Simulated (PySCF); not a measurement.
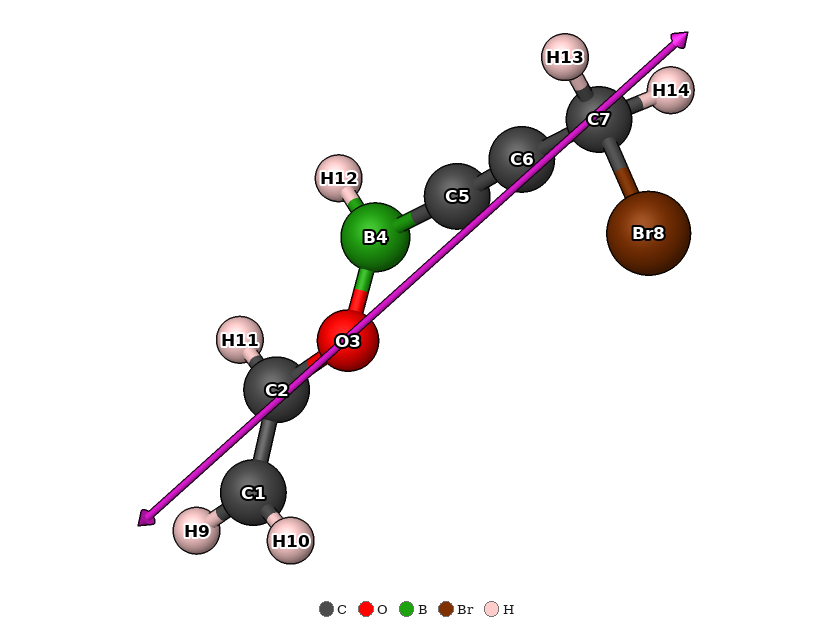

The double arrow shows the direction of the transition dipole to excited singlet state 6 (its length means nothing). The computed structure is the end point of a GFN2-xTB optimisation. No frequency run is at hand to confirm it as a minimum. Method: TDDFT ωB97X-D/def2-SVPD, vertical, gas phase, core orbitals frozen in the response (PySCF 2.14.0).

How is the transition polarised?

Nearly parallel to the C2–O3 bond.

Where does the transition lie, and how strong is it?

6.14 eV (202 nm), oscillator strength 0.26, of mixed character, with the largest part HOMO → LUMO (weight 0.32); transition dipole 3.37 D.

The geometry is semi-empirical. Around B, Br such bond lengths and angles can be off by a tenth of an ångström or more and by several degrees, and values that hang on the shape move with them.

The TDDFT wB97X-D/def2-SVPD run behind this (14 atoms in its input) needed 66 s (wall time) on one thread of Arm Neoverse V2, with a peak memory of 0.99 GiB. The host was shared with other jobs.
